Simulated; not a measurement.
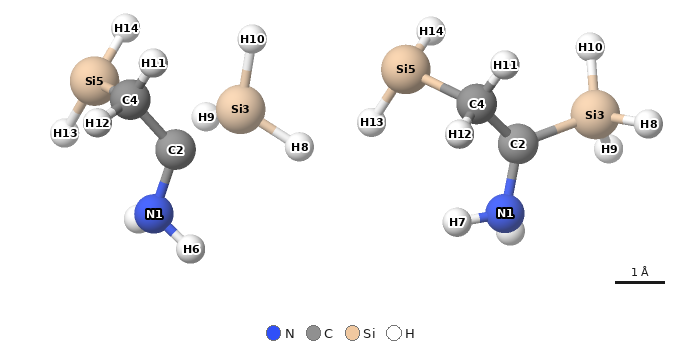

Two geometries of C2H9NSi2, drawn at one scale. One is the start of a relaxation, the other its converged end. A ball-and-stick model, seen at a tilt.

These are results of UHF/STO-3G, not measurements. (collinear spin; force threshold 0.02 eV/Å; at most 40 steps)

**Which one is relaxed?**

The right one is the relaxed one. The run prepares the start of a later molecular dynamics calculation, from a guessed geometry. The energy falls by 77.4 kcal/mol in 27 accepted moves (29 points after the start). The largest force component goes from 7 to 0.011 eV/Å. The line search rejected the trial steps at points 10, 16 of the run, counted from 0. H9 moves most after the best rigid fit: 1.48 Å. Largest moves by element: H 1.48 Å, Si 0.71 Å, C 0.60 Å, N 0.37 Å. Some distances before and after: Si3–Si5 3.122 → 4.073 Å, C2–Si5 2.363 → 2.772 Å, C2–Si3 2.189 → 1.851 Å, C4–Si5 1.692 → 1.886 Å. Among the angles between lasting bonds that change: C4–Si5–H13 122.5° → 108.0°, C2–C4–Si5 95.4° → 108.5°, Si5–C4–H11 121.4° → 110.0°. Among other motions, groups turn about N1–C2 by about 65°. Cost: 54 s on 1 thread of Arm Neoverse V1 (shared host), peak memory 0.12 GiB.

Limits of the set-up: STO-3G is a minimal basis, so the numbers are rough.
